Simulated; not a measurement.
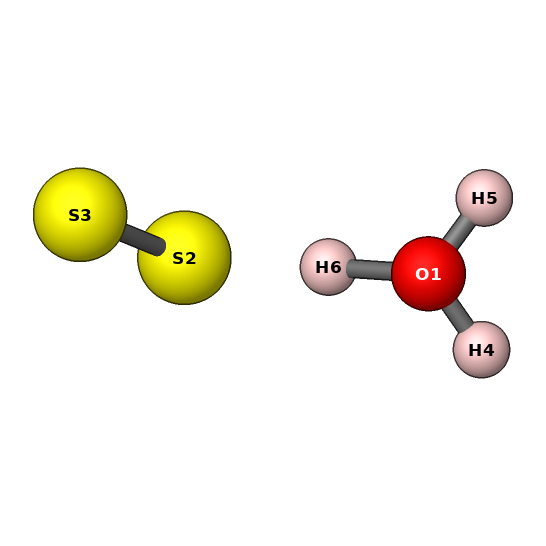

The questions are on Mulliken charges. State: charge +1, singlet. The computed structure is the end point of a PBE-D4/def2-SVP optimisation. No frequency run is at hand to confirm it as a minimum. Level of theory: RKS PBE-D4/def2-SVP.

Q: Which atom carries the highest charge (most positive or least negative)?

A: H6 (0.25 e).

Q: And the lowest?

A: O1 (−0.11 e).

Give the Mulliken charges atom by atom.

```json
{"atom": "O1", "value (e)": "−0.11"}
{"atom": "S2", "value (e)": "0.14"}
{"atom": "S3", "value (e)": "0.24"}
{"atom": "H4", "value (e)": "0.24"}
{"atom": "H5", "value (e)": "0.24"}
{"atom": "H6", "value (e)": "0.25"}
```

Mulliken values depend strongly on the basis set and can even reverse the polarity of a bond.

Time and hardware: the run behind this (6 atoms in its input) took 7.5 s (wall time) on 2 threads of Arm Neoverse V2. The host was shared with other jobs. The program was a development build.
